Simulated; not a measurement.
CH8FNOSi2

```tsv
atom	x (Å)	y (Å)	z (Å)
N	2.7975	0.1235	-0.8227
Si	1.7623	-0.6204	0.2861
O	0.2557	-0.1004	-0.1084
Si	-1.3203	-0.4132	0.2961
C	-2.5286	0.8271	-0.3442
F	-2.2887	2.0440	0.2232
H	2.6045	1.1207	-0.8152
H	3.7562	0.0162	-0.5063
H	2.1553	-0.1357	1.6223
H	1.9001	-2.0831	0.1531
H	-1.4136	-0.5192	1.7758
H	-1.6692	-1.7583	-0.2299
H	-3.5584	0.5508	-0.1016
H	-2.4529	0.9480	-1.4283
```

All numbers below come from SCF PBE0, Gaussian basis.

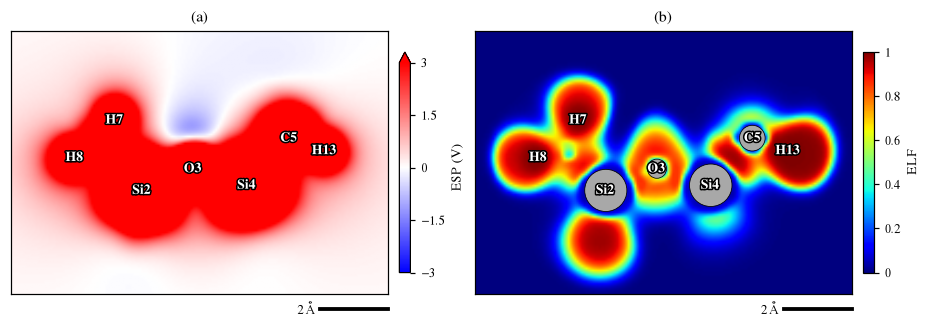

Figure 1. (a) electrostatic potential; (b) electron localisation function on the plane of atoms Si4, C5 and H13. Grey discs cover the atomic cores in the ELF map.

> Describe what can be read from this map.

The section cuts through Si, O, C and H sites. Si–O (1.64 Å): the ELF peaks at about 0.85 between the atoms, as expected for a shared but strongly polarised pair. C–Si (1.85 Å): the ELF peaks at about 0.95 between the atoms: a covalent bond. C–H (1.09 Å): the ELF climbs to about 1 towards the hydrogen, as it does in any bond to H: a covalent bond by its length. The ELF also peaks beside O3, away from the bonds: lone-pair regions. In this plane, outside the dense part of the molecule, the potential is most negative (−1.2 V) near O3.

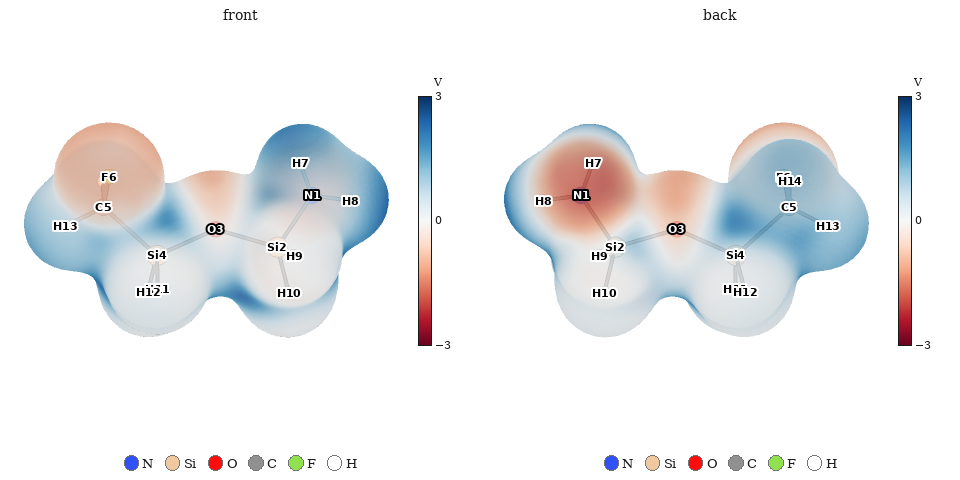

Figure 2. The electrostatic potential painted on the density surface at 0.004 e/bohr³, seen from the front and from behind; the colour scale runs from red (negative) to blue (positive).

> Describe the electrostatic potential map.

The most negative region (about −1.9 V) lies over N1, the most positive (about +2.3 V) over Si2, Si4 and H8. N1 is a likely acceptor of a hydrogen bond.

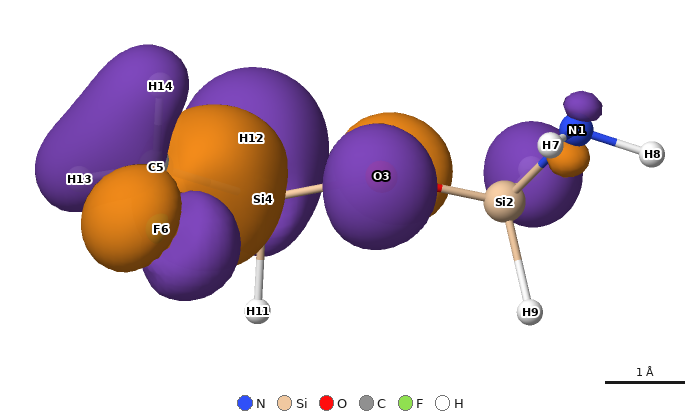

Figure 3. The HOMO−1 at ±0.1 Å⁻³ᐟ² (orange and purple are the two phases), seen from one side.

> Describe this orbital and give its energy.

It lies mainly on C5 (about 20 %), F6 (about 20 %), Si4 (about 15 %), O3 (about 15 %) and H12 (about 10 %). Its energy is −8.37 eV.

The run behind this (14 atoms in its input) took 5.1 s on one thread of Arm Neoverse V2. The host was shared, so the time is rough. The program was a development build.
